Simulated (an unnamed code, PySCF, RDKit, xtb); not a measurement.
**BSiF3: a search for the lowest isomer**

Only the formula BSiF3 is given. Aim: find the structure of lowest free energy at 298.15 K, then its properties.

The funnel: GFN2-xTB relaxations, single points with a density functional, relaxations at PBE-D3(BJ)/def2-SVP, harmonic vibrations, and a last energy at a higher level. All values are calculated.

7 further runs of the same task are left out: 7 set aside as unsound or not needed.

## Step 1: Drawing up candidates

A program enumerates the bonding patterns with one Lewis structure each (two rings at most, one unusual centre or charged pair), with their diastereomers. O–O, O–halogen and N–halogen bonds and N–N–N chains are not drawn. That gives 4 candidates.

| label | SMILES | spin |
| --- | --- | --- |
| c160 | FB=[Si](F)F | singlet |
| c848 | [B+]=[Si-](F)(F)F | singlet |
| c896 | F[Si]B(F)F | triplet |
| c944 | F[Si]B(F)F | singlet |

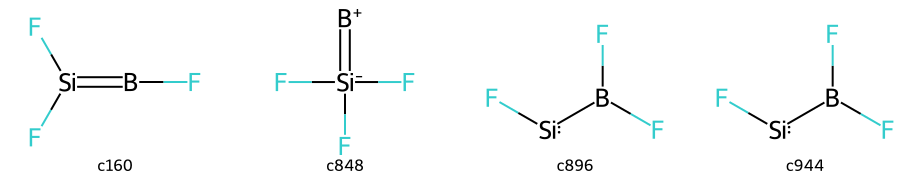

Structural formulas of the candidates.

Candidates are built by distance geometry, with a force field where one applies, in up to four conformers (letters a to d). 10 starts with atoms placed at random are added, to find patterns that the rules miss.

## Step 2: Cheap relaxation of all starts

All 15 starts are relaxed the same way. One of them, c606 (atoms placed at random), in full:

File start.xyz:

```xyz
5
c606
B      1.596220     0.017130     0.914570
F     -0.930920    -0.760960     0.158900
F      1.147990     1.124560     0.193300
F     -0.663800     0.656630     0.418820
Si     0.183060     1.046670    -1.085400
```

Launch:

```console
xtb start.xyz --gfn 2 --opt
```

Output (excerpt; [...] marks lines left out):

```text
* xtb version 6.7.1
[...]
          :  # basis functions                  26          :
[...]
          :  # electrons                        28          :
[...]
          :  Hamiltonian                  GFN2-xTB          :
[...]
          :  net charge                          0          :
          :  unpaired electrons                  0          :
[...]
   *** convergence criteria satisfied after 55 iterations ***
[...]
   *** GEOMETRY OPTIMIZATION CONVERGED AFTER 37 ITERATIONS ***
[...]
   *** convergence criteria satisfied after 3 iterations ***
[...]
         ::                     SUMMARY                     ::
         :::::::::::::::::::::::::::::::::::::::::::::::::::::
         :: total energy             -17.171838490669 Eh    ::
         :: gradient norm              0.000560439784 Eh/a0 ::
         :: HOMO-LUMO gap              2.107454824614 eV    ::
         ::.................................................::
         :: SCC energy               -17.222572730790 Eh    ::
         :: -> isotropic ES            0.034009901767 Eh    ::
         :: -> anisotropic ES         -0.001465636693 Eh    ::
         :: -> anisotropic XC         -0.018073408637 Eh    ::
         :: -> dispersion             -0.002674441915 Eh    ::
         :: repulsion energy           0.050734240122 Eh    ::
         :: add. restraining           0.000000000000 Eh    ::
         :: total charge              -0.000000000000 e     ::
         :::::::::::::::::::::::::::::::::::::::::::::::::::::
[...]
        14        2.0000           -0.3430709              -9.3354 (HOMO)
        15                         -0.2656234              -7.2280 (LUMO)
[...]
     #   Z          covCN         q      C6AA      α(0)
     1   5 B        0.722     0.198    58.816    16.143
     2   9 F        0.705    -0.269    11.983     4.088
     3   9 F        0.722    -0.195    11.192     3.951
     4   9 F        0.705    -0.269    11.982     4.087
     5  14 Si       1.410     0.535   190.830    29.607
[...]
     #   Z sym  total        # sym  WBO       # sym  WBO       # sym  WBO
 ---------------------------------------------------------------------------
     1   5 B    1.373 --     3 F    1.363
     2   9 F    1.207 --     5 Si   1.167
     3   9 F    1.366 --     1 B    1.363
     4   9 F    1.207 --     5 Si   1.167
     5  14 Si   2.344 --     4 F    1.167     2 F    1.167
 ---------------------------------------------------------------------------
[...]
molecular dipole:
                 x           y           z       tot (Debye)
 q only:        0.022       0.187      -0.652
   full:        0.221       0.426      -1.062       2.963
molecular quadrupole (traceless):
[...]
          | TOTAL ENERGY              -17.171838490669 Eh   |
          | GRADIENT NORM               0.000560439784 Eh/α |
          | HOMO-LUMO GAP               2.107454824614 eV   |
           -------------------------------------------------
[...]
```

## Step 3: What the search left

12 of the 15 relaxations converged; 6 ended on a minimum already found. 6 distinct structures remain:

| label | start | SMILES after | spin | energy (kcal/mol) | note |
| --- | --- | --- | --- | --- | --- |
| c080 | random and drawn | F[Si]B(F)F | singlet | 0.0 |  |
| c160a | drawn | FB=[Si](F)F | singlet | 10.8 |  |
| c325 | random | [F][B]([F])([F])[Si] ‡ | singlet | 17.8 |  |
| c896b | drawn | F[Si]B(F)F | triplet | 27.2 |  |
| c606 | random | [B][F].[F][Si][F] ‡ | singlet | 47.5 | fell apart |
| c848a | drawn | [B][Si]([F])([F])[F] ‡ | singlet | 50.5 |  |

‡ marks the bonded skeleton alone, with all bonds drawn single: no Lewis structure was assigned that passes a check against the bond lengths.

GFN2-xTB has no spin polarisation, so it can't rank spin states and is rough for open shells.

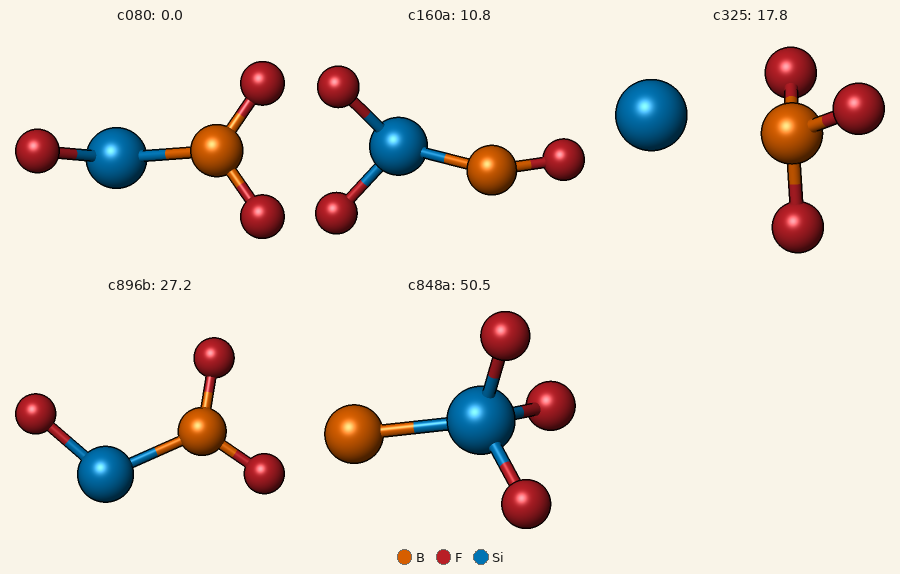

The 5 lowest minima that did not fall apart, with their GFN2-xTB energies in kcal/mol.

## Step 4: Second filter: single points

A choice of the minima (the low ones first, few conformers of a pattern, up to a cap) and the lowest that fell apart get a single point at r2SCAN-D4/def2-SVP on the tight-binding geometry, and one at HF/STO-3G for comparison. The lowest singlets are also tried as triplets at the same geometry (label ending in t). The first, c080:

File input.yaml:

```yaml
crystal:
  periodic: [false, false, false]
  atoms:
    - {symbol: B, position_ang: [-0.302902, 1.063877, -0.150839]}
    - {symbol: F, position_ang: [-0.328175, -1.562088, 1.163972]}
    - {symbol: F, position_ang: [-1.190928, 2.029118, 0.085478]}
    - {symbol: F, position_ang: [0.494791, 1.386022, -1.168497]}
    - {symbol: Si, position_ang: [0.350943, -0.071429, 1.313956]}
basis:
  gaussian: {orbitals: def2-SVP}
hamiltonian: {xc: {name: r2SCAN}, dispersion: d4}
scf: {lower_state_search: off}
output: {orbitals: {seedname: orbitals}}
```

Launch:

```console
dft run input.yaml --threads 1 --pin off --max-ram 2610MiB --events-out events.jsonl --progress --plain --runs-dir runs
```

Output (excerpt; [...] marks lines left out):

```text
Warning: RAYON_NUM_THREADS=1 ignored (pool sized by the plan → 1); use --threads N
Functional definition: r2SCAN
  name "r2SCAN"
[...]
794 factors; their error is unknown
[...]
mean field -16692.75794952 eV, -613.4475398870 hartree, gradient 5.7e-6 eV, S^2 0.000000; 0 other end points of the search recorded, 0 dependent functions left out
reference -16692.75795780 eV, -613.4475401913 hartree; 23, 23 occupied and 51, 51 virtual orbitals, 794 factors
Total energy: -16692.77969313 eV, -613.4483389499 hartree
Checks for a lower state left out: stability, starts, cluster_reference, orbital_swaps, neighbouring_geometries, increment
```

Wall time 0.8 s (1 thread of Intel Xeon 6975P-C (Granite Rapids), shared host).

Relative energies in kcal/mol, each column from its lowest structure that stays in one piece:

| label | SMILES | spin | GFN2-xTB | HF/STO-3G | r2SCAN-D4/def2-SVP |
| --- | --- | --- | --- | --- | --- |
| c080 | F[Si]B(F)F | singlet | 0.0 | 0.0 | 0.0 |
| c896b | F[Si]B(F)F | triplet | 27.2 | 13.4 | 8.4 |
| c160a | FB=[Si](F)F | singlet | 10.8 | 67.7 | 27.6 |
| c325t | [F][B]([F])([F])[Si] ‡ | triplet | – | – | 29.2 |
| c325 | [F][B]([F])([F])[Si] ‡ | singlet | 17.8 | 35.6 | 36.6 |
| c606 | [B][F].[F][Si][F] ‡ | singlet | 47.5 | 67.4 | 37.0 |
| c160at | FB=[Si](F)F | triplet | – | – | 41.4 |

‡ marks the bonded skeleton alone, with all bonds drawn single: no Lewis structure was assigned that passes a check against the bond lengths.

## Step 5: Third filter: density-functional geometries

3 candidates are relaxed at PBE-D3(BJ)/def2-SVP (chosen among the lowest in one piece, with other spins of them). The first, c080:

File input.yaml:

```yaml
crystal:
  periodic: [false, false, false]
  atoms:
    - symbol: B
      position_ang: [-0.302902, 1.063877, -0.150839]
    - symbol: F
      position_ang: [-0.328175, -1.562088, 1.163972]
    - symbol: F
      position_ang: [-1.190928, 2.029118, 0.085478]
    - symbol: F
      position_ang: [0.494791, 1.386022, -1.168497]
    - symbol: Si
      position_ang: [0.350943, -0.071429, 1.313956]
basis:
  gaussian:
    orbitals: def2-SVP
scf:
  lower_state_search: "off"
total_charge: 0
relax:
  f_tol: 0.003
hamiltonian:
  xc: {name: PBE}
  dispersion: d3bj
```

Launch:

```console
dft run input.yaml --threads 1 --pin off --max-ram 2610MiB --events-out events.jsonl --progress --plain --runs-dir runs
```

Output (excerpt; [...] marks lines left out):

```text
Warning: RAYON_NUM_THREADS=1 ignored (pool sized by the plan → 1); use --threads N
[...]
Functional definition: PBE
  name "PBE"
[...]
794 factors; their error is unknown
[...]
mean field -16684.79886274 eV, -613.1550488428 hartree, gradient 2.7e-6 eV, S^2 0.000000; 0 other end points of the search recorded, 0 dependent functions left out
[...]
reference -16684.79889256 eV, -613.1550499387 hartree; 23, 23 occupied and 51, 51 virtual orbitals, 794 factors
relax step   1: F+E_penalty+E_count = -16684.87672747 eV  Δ(F+E_penalty+E_count) = +0.000e0 eV  max|allowed force component| = 1.507e0 eV/Å  Δτ_max = 0.0000 Å  (18 SCF iters, accepted)
[...]
relax step   6: F+E_penalty+E_count = -16685.14482612 eV  Δ(F+E_penalty+E_count) = -2.319e-3 eV  max|allowed force component| = 1.035e-2 eV/Å  Δτ_max = 0.0158 Å  (22 SCF iters, accepted)
[...]
relax step   7: F+E_penalty+E_count = -16685.14484092 eV  Δ(F+E_penalty+E_count) = -1.480e-5 eV  max|allowed force component| = 1.253e-3 eV/Å  Δτ_max = 0.0014 Å  (14 SCF iters, accepted)
Total energy: -16685.14487087 eV, -613.1677644071 hartree
Atom 0 at    -0.205837     1.161520    -0.069845 Å, force     0.000286    -0.000404     0.001253 eV/Å
Atom 1 at    -0.407472    -1.422035     0.985187 Å, force     0.000309    -0.000790     0.000891 eV/Å
Atom 2 at    -1.285691     1.935772     0.065310 Å, force    -0.000545     0.000892    -0.000401 eV/Å
Atom 3 at     0.452191     1.272275    -1.226778 Å, force     0.000402     0.000324    -0.000517 eV/Å
Atom 4 at     0.470538    -0.102032     1.490197 Å, force    -0.000451    -0.000022    -0.001227 eV/Å
Dipole moment:     0.106418     0.081178     0.101493 e Å
Checks for a lower state left out: stability, starts, cluster_reference, orbital_swaps, neighbouring_geometries, increment
```

Run time: 4.5 s. Hardware: 1 thread of Intel Xeon 6975P-C (Granite Rapids), shared host.

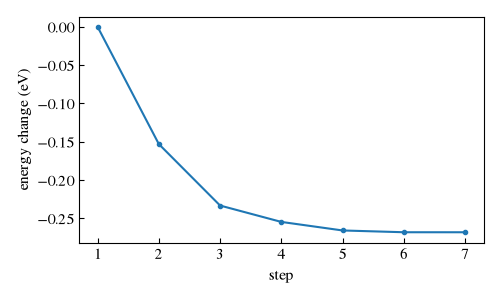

Energy along the run, all evaluated steps.

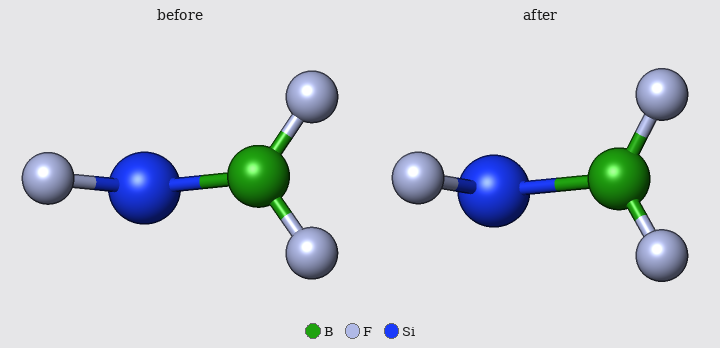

Before and after, at one scale.

After the run. Bond lengths: B1–F3 1.336 Å, B1–F4 1.336 Å, B1–Si5 2.118 Å, F2–Si5 1.664 Å. Angles: F3–B1–F4 116.0°, F3–B1–Si5 122.0°, F4–B1–Si5 122.0°, B1–Si5–F2 94.7°.

## Step 6: The relaxed candidates

| label | spin | r2SCAN-D4/def2-SVP (kcal/mol) | PBE-D3(BJ)/def2-SVP, relaxed (kcal/mol) | time |
| --- | --- | --- | --- | --- |
| c080 | singlet | 0.0 | 0.0 | 4.5 s |
| c896b | triplet | 8.4 | 16.8 | 9.3 s |
| c160a | singlet | 27.6 | 23.3 | 5.7 s |

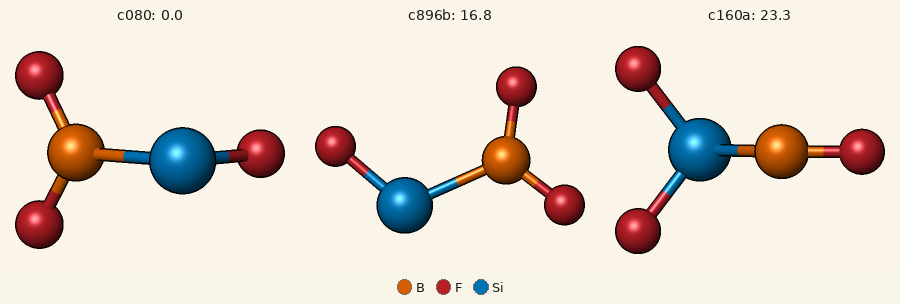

The relaxed structures, with energies at PBE-D3(BJ)/def2-SVP in kcal/mol.

## Step 7: Harmonic analysis of the finalists

The lowest few in one piece go on as finalists. Harmonic vibrations at PBE-D3(BJ)/def2-SVP test each finalist and give the zero-point energy and the thermal terms. The first, c080:

File input.yaml:

```yaml
crystal:
  periodic: [false, false, false]
  atoms:
    - {symbol: B, position_ang: [-0.205837, 1.161520, -0.069845]}
    - {symbol: F, position_ang: [-0.407472, -1.422035, 0.985187]}
    - {symbol: F, position_ang: [-1.285691, 1.935772, 0.065310]}
    - {symbol: F, position_ang: [0.452191, 1.272275, -1.226778]}
    - {symbol: Si, position_ang: [0.470538, -0.102032, 1.490197]}
basis:
  gaussian:
    orbitals: def2-SVP
hamiltonian:
  xc: {name: PBE}
  dispersion: d3bj
scf:
  lower_state_search: "off"
phonons: {}
```

Launch:

```console
dft run input.yaml --threads 1 --pin off --max-ram 2610MiB --events-out events.jsonl --progress --plain --runs-dir runs
```

Output (excerpt; [...] marks lines left out):

```text
Warning: RAYON_NUM_THREADS=1 ignored (pool sized by the plan → 1); use --threads N
[... 2 set-up lines as earlier in the session ...]
[...]
794 factors; their error is unknown
[...]
mean field -16685.06710934 eV, -613.1649067234 hartree, gradient 5.4e-6 eV, S^2 0.000000; 0 other end points of the search recorded, 0 dependent functions left out
[...]
reference -16685.06713943 eV, -613.1649078294 hartree; 23, 23 occupied and 51, 51 virtual orbitals, 794 factors
[...]
794 factors; their error is unknown
mean field -16685.06699997 eV, -613.1649027043 hartree, gradient 2.2e-6 eV, S^2 0.000000; 0 other end points of the search recorded, 0 dependent functions left out
[...]
reference -16685.06703007 eV, -613.1649038103 hartree; 23, 23 occupied and 51, 51 virtual orbitals, 794 factors
[...]
794 factors; their error is unknown
[...]
mean field -16685.06706889 eV, -613.1649052369 hartree, gradient 1.2e-6 eV, S^2 0.000000; 0 other end points of the search recorded, 0 dependent functions left out
[...]
reference -16685.06709898 eV, -613.1649063429 hartree; 23, 23 occupied and 51, 51 virtual orbitals, 794 factors
Total energy: -16685.14487574 eV, -613.1677645861 hartree
Atom 0 at    -0.205837     1.161520    -0.069845 Å, force     0.000119    -0.000265     0.000942 eV/Å
Atom 1 at    -0.407472    -1.422035     0.985187 Å, force     0.000293    -0.000519     0.000718 eV/Å
Atom 2 at    -1.285691     1.935772     0.065310 Å, force    -0.000367     0.000711    -0.000415 eV/Å
Atom 3 at     0.452191     1.272275    -1.226778 Å, force     0.000266     0.000250    -0.000302 eV/Å
Atom 4 at     0.470538    -0.102032     1.490197 Å, force    -0.000311    -0.000177    -0.000943 eV/Å
Dipole moment:     0.106414     0.081172     0.101491 e Å
Vibrations: 35.07 119.90 141.20 320.52 519.81 588.01 807.34 1194.01 1314.29 cm⁻¹, zero-point energy 0.312451 eV
Checks for a lower state left out: stability, starts, cluster_reference, orbital_swaps, neighbouring_geometries, increment
```

It took 17 s on 1 thread of Intel Xeon 6975P-C (Granite Rapids), shared host.

## Step 8: Thermal terms of the finalists

At 298.15 K and 1 atm, ideal gas, rigid rotor and harmonic oscillator:

| label | SMILES | spin | point group | lowest mode (cm⁻¹) | zero-point (kcal/mol) | G − E (kcal/mol) |
| --- | --- | --- | --- | --- | --- | --- |
| c080 | F[Si]B(F)F | singlet | Cs | 35 | 7.2 | -12.5 |
| c896b | F[Si]B(F)F | triplet | Cs | 112 | 7.6 | -11.9 |
| c160a | [F][B][Si]([F])[F] ‡ | singlet | Cs | 70 | 6.5 | -12.7 |

‡ marks the bonded skeleton alone, with all bonds drawn single: no Lewis structure was assigned that passes a check against the bond lengths.

## Step 9: The final energy

Single points at CCSD(T)/def2-TZVP on the refined geometries decide the order.

c080, CCSD(T)/def2-TZVP:

Edit input.yaml of step 7 so:

```diff
@@ -10,8 +10,5 @@
   gaussian:
-    orbitals: def2-SVP
-hamiltonian:
-  xc: {name: PBE}
-  dispersion: d3bj
-scf:
-  lower_state_search: "off"
-phonons: {}
+    orbitals: def2-TZVP
+correlation:
+  method: ccsd_t
+  frozen_orbitals: {Si: 5, F: 1, B: 1}
```

Launch:

```console
dft run input.yaml --threads 1 --pin off --max-ram 2610MiB --events-out events.jsonl --progress --plain --runs-dir runs
```

Output (excerpt; [...] marks lines left out):

```text
Warning: RAYON_NUM_THREADS=1 ignored (pool sized by the plan → 1); use --threads N
Functional definition: HF
  name "HF"
[...]
1046 factors; integrals over basis functions are off by at most 1.3e-3 eV
[...]
mean field -16658.96622208 eV, -612.2057168085 hartree, gradient 2.2e-6 eV, S^2 0.000000; 0 other end points of the search recorded, 0 dependent functions left out; unrestricted orbitals would lower it
9 core orbitals not correlated: weight in the atoms' cores, before any rotation towards them, 1.000 or more for the frozen orbitals, at most 0.000 for the correlated occupied ones
reference -16658.96622208 eV, -612.2057168085 hartree; 14, 14 occupied and 138, 138 virtual orbitals, 1046 factors
second order -25.19278900 eV of doubles, -0.00000000 eV of singles
cycle   1  -24.92323794 eV  change    2.7e-1 eV  update   1.2e-1
[...]
cycle  12  -25.64982110 eV  change   -2.0e-5 eV  update   7.9e-6
perturbative correction -0.82625087 eV, -0.0303641595 hartree
Total energy: -16685.44229404 eV, -613.1786945071 hartree
```

Run time: 29 s. Hardware: 1 thread of Intel Xeon 6975P-C (Granite Rapids), shared host; peak memory 1.4 GiB.

## Step 10: c896b at CCSD(T)/def2-TZVP

File input.yaml:

```yaml
crystal:
  periodic: [false, false, false]
  atoms:
    - {symbol: B, position_ang: [0.589370, 0.504573, -0.880597]}
    - {symbol: F, position_ang: [-0.422604, -2.260156, -1.850964]}
    - {symbol: F, position_ang: [1.568387, -0.030652, -0.153391]}
    - {symbol: F, position_ang: [0.440146, 1.828439, -0.909770]}
    - {symbol: Si, position_ang: [-0.672293, -0.633842, -1.937813]}
basis:
  gaussian: {orbitals: def2-TZVP}
magnetization: {spin_polarized: true, initial_magnetization: 2}
correlation: {method: ccsd_t, frozen_orbitals: {Si: 5, F: 1, B: 1}}
scf: {omitted_lower_state_checks: [cluster_reference]}
```

Launch:

```console
dft run input.yaml --threads 1 --pin off --max-ram 2610MiB --events-out events.jsonl --progress --plain --runs-dir runs
```

Output (excerpt; [...] marks lines left out):

```text
Warning: RAYON_NUM_THREADS=1 ignored (pool sized by the plan → 1); use --threads N
[... 2 set-up lines as earlier in the session ...]
[...]
1045 factors; integrals over basis functions are off by at most 1.4e-3 eV
[...]
mean field -16658.63461083 eV, -612.1935303199 hartree, gradient 9.2e-6 eV, S^2 2.007592; 0 other end points of the search recorded, 0 dependent functions left out
9 core orbitals not correlated: weight in the atoms' cores, before any rotation towards them, 1.000 or more for the frozen orbitals, at most 0.000 for the correlated occupied ones
reference -16658.63461083 eV, -612.1935303199 hartree; 15, 13 occupied and 137, 139 virtual orbitals, 1045 factors
second order -24.69175644 eV of doubles, -0.00000000 eV of singles
cycle   1  -24.35709626 eV  change    3.3e-1 eV  update   1.2e-1
[...]
cycle  13  -25.04276536 eV  change    5.3e-6 eV  update   3.5e-6
perturbative correction -0.82027729 eV, -0.0301446344 hartree
Total energy: -16684.49765348 eV, -613.1439796067 hartree
Checks for a lower state left out: cluster_reference
```

Run time: 3.7 min. Hardware: 1 thread of Intel Xeon 6975P-C (Granite Rapids), shared host; peak memory 1.8 GiB.

For c080, c160a the log finds that unrestricted Hartree-Fock orbitals lie lower, a sign to watch the closed-shell reference there.

## Step 11: Free energies and the winner

Energies in kcal/mol from c080; G adds the thermal terms to the CCSD(T)/def2-TZVP energy. The columns left of the relaxed level are at the tight-binding geometries.

| label | SMILES | spin | HF/STO-3G | r2SCAN-D4/def2-SVP | PBE-D3(BJ)/def2-SVP | HF/def2-TZVP | MP2/def2-TZVP | CCSD(T)/def2-TZVP | G | share at equilibrium | T1 |
| --- | --- | --- | --- | --- | --- | --- | --- | --- | --- | --- | --- |
| c080 | F[Si]B(F)F | singlet | 0.0 | 0.0 | 0.0 | 0.0 | 0.0 | 0.0 | 0.0 | 100.0 % | 0.016 |
| c160a | [F][B][Si]([F])[F] ‡ | singlet | 67.7 | 27.6 | 23.3 | 27.6 | 22.1 | 19.5 | 19.3 | < 0.1 % | 0.020 |
| c896b | F[Si]B(F)F | triplet | 13.4 | 8.4 | 16.8 | 7.6 | 19.2 | 21.8 | 22.3 | < 0.1 % | 0.020 |

‡ marks the bonded skeleton alone, with all bonds drawn single: no Lewis structure was assigned that passes a check against the bond lengths.

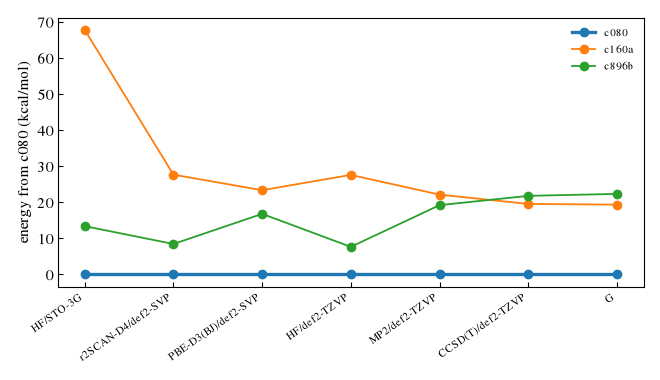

The finalists at each level, measured from c080.

Lowest found: c080, `F[Si]B(F)F`, a singlet of point group Cs. Bond lengths: B1–F3 1.336 Å, B1–F4 1.336 Å, B1–Si5 2.118 Å, F2–Si5 1.664 Å. Angles: F3–B1–F4 116.0°, F3–B1–Si5 122.0°, F4–B1–Si5 122.0°, B1–Si5–F2 94.7°.

```xyz
5

B    -0.2058    1.1615   -0.0698
F    -0.4075   -1.4220    0.9852
F    -1.2857    1.9358    0.0653
F     0.4522    1.2723   -1.2268
Si    0.4705   -0.1020    1.4902
```

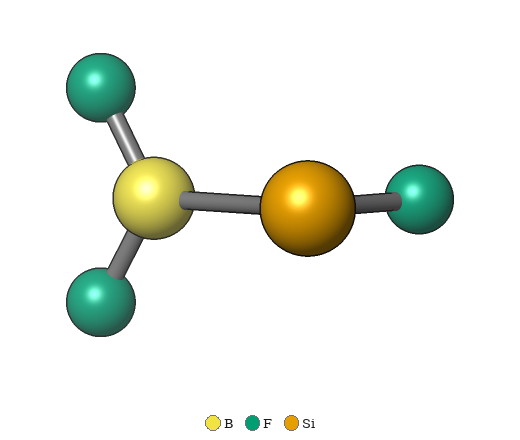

The lowest structure found, seen from a chosen angle (boron yellow, fluorine teal, silicon amber).

[end of part 1 of 2]
